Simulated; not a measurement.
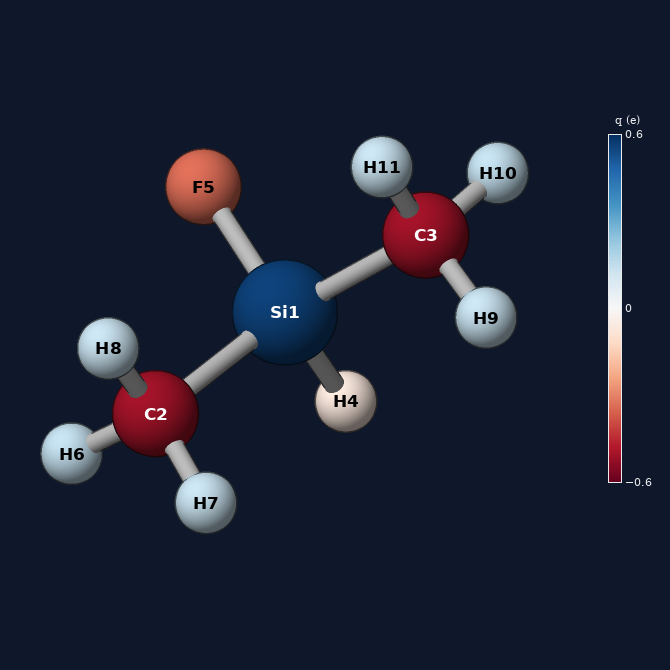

Atoms are coloured by their Mulliken charges. The computed structure is the end point of a PBE0-D4/def2-TZVP optimisation. Method: RKS PBE0-D4/def2-TZVP.

Q: Which atom carries the highest charge (most positive or least negative)?

A: Si1 (0.56 e).

Q: And the lowest?

A: C2, C3 (−0.51 e).

Give the Mulliken charges atom by atom.

| atom | value (e) |
| --- | --- |
| Si1 | 0.56 |
| C2 | −0.51 |
| C3 | −0.51 |
| H4 | −0.06 |
| F5 | −0.33 |
| H6 | 0.15 |
| H7 | 0.14 |
| H8 | 0.14 |
| H9 | 0.14 |
| H10 | 0.15 |
| H11 | 0.14 |

Mulliken values depend strongly on the basis set and can even reverse the polarity of a bond.

A run of the PBE0-D4/def2-TZVP relaxation behind this (11 atoms in its input) took 13 s of wall time on 8 threads of Arm Neoverse N1. The host was shared with other jobs. The program was a development build.
